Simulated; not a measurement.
Computed with the in-house radial solver: Dirac Kohn-Sham, PBE, spin-unpolarised, spherical densities, point nucleus. The occupation of the 7s shell is varied from Ra⁺ ([Rn] 7s1) to Ra ([Rn] 7s2), with spherical fractional occupations. Wanted, and plotted below: the total energy less the straight line between the end points, and the eigenvalue of 7s (the dashed line is minus the energy to take the whole electron out).

The curve is convex (below the straight line), with the largest deviation among the points computed, −0.55 eV, at 0.5. The end points differ by 5.44 eV, the energy to take the electron out. The eigenvalue, which is the slope of the energy (Janak's theorem), moves from −7.70 eV at 0 to −3.28 eV at 1; for a straight line it would stay constant, and a parabola would sag by an eighth of this change, scaled to a whole electron, 0.55 eV. Convexity is the delocalisation error: fractional charges are too low in energy.

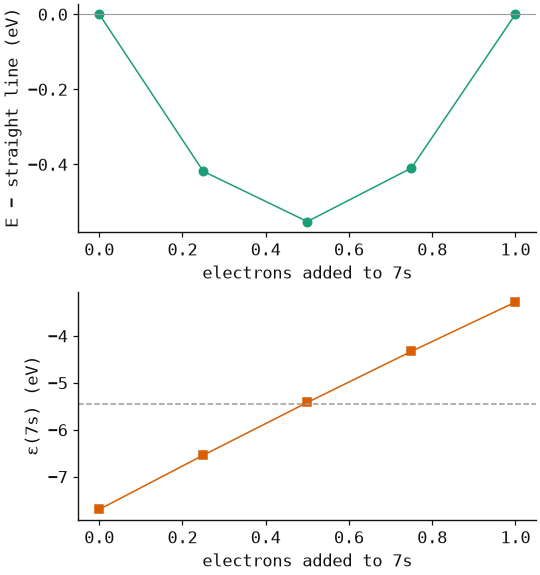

Timing: 5 timed runs behind this took 0.26 to 0.27 s of wall time each (median 0.27 s), on one thread (processor not recorded).
